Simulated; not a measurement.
Abstraction of Br: C2H3BrF2 + C4H9 → C2H3F2 + C4H9Br

Species: C2H3BrF2 (2-bromo-1,1-difluoroethane) `FC(F)CBr`, singlet; C4H9 (tert-butyl radical) `C[C](C)C`, doublet; C2H3F2 `[CH2]C(F)F`, doublet; C4H9Br (2-bromo-2-methylpropane) `CC(C)(C)Br`, singlet. A radical takes Br: the energy is the difference in strength between two C–Br bonds in different surroundings.

Shapes, held fixed at every level: PBE0-D4/def2-TZVP. Flexible molecules stand in one conformer, not always the lowest. Programs: an electronic-structure code. Electronic energies: no zero-point or thermal term.

```
               level                    kind  ΔE (kJ/mol)  less CCSD(T)/def2-TZVPP
      MP2/def2-TZVPP     perturbation theory        -15.7                     -7.8
       HF/def2-TZVPP            Hartree–Fock         -1.2                     +6.7
   PBE-D4/def2-TZVPP                     GGA         +9.4                    +17.3
r2SCAN-D4/def2-TZVPP                meta-GGA         +2.0                     +9.9
 B3LYP-D4/def2-TZVPP           global hybrid         +4.7                    +12.6
  wB97M-V/def2-TZVPP  range-separated hybrid         -0.4                     +7.5
  CCSD(T)/def2-TZVPP   coupled cluster or CI         -7.9                      0.0
```

The highest level, CCSD(T)/def2-TZVPP, gives ΔE = -7.9 kJ/mol; the levels span -15.7 to +9.4. They disagree on the sign: 3 of 7 are positive. The column of differences is taken from that level and isn't an error. No measured value is set beside it here. Open shells run unrestricted. Relativity is left out for Br. Outer-core shells of Br are correlated in most correlated rows, in sets that cover them unevenly.

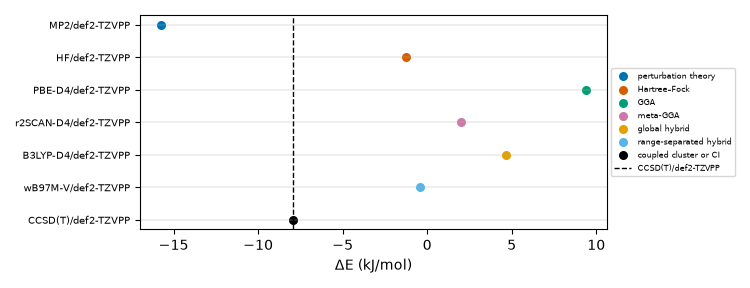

The values of the table, level by level.

Cost: 23 timed runs behind this (inputs of 7 to 14 atoms) needed 2 s to 11 min of wall time each (median 5.5 s), on 2 to 4 threads of various AMD EPYC, Arm Neoverse and Intel Xeon processors, plus one NVIDIA H100 GPU for 7 of the runs. The hosts and some GPUs were shared, and the program was a development build.
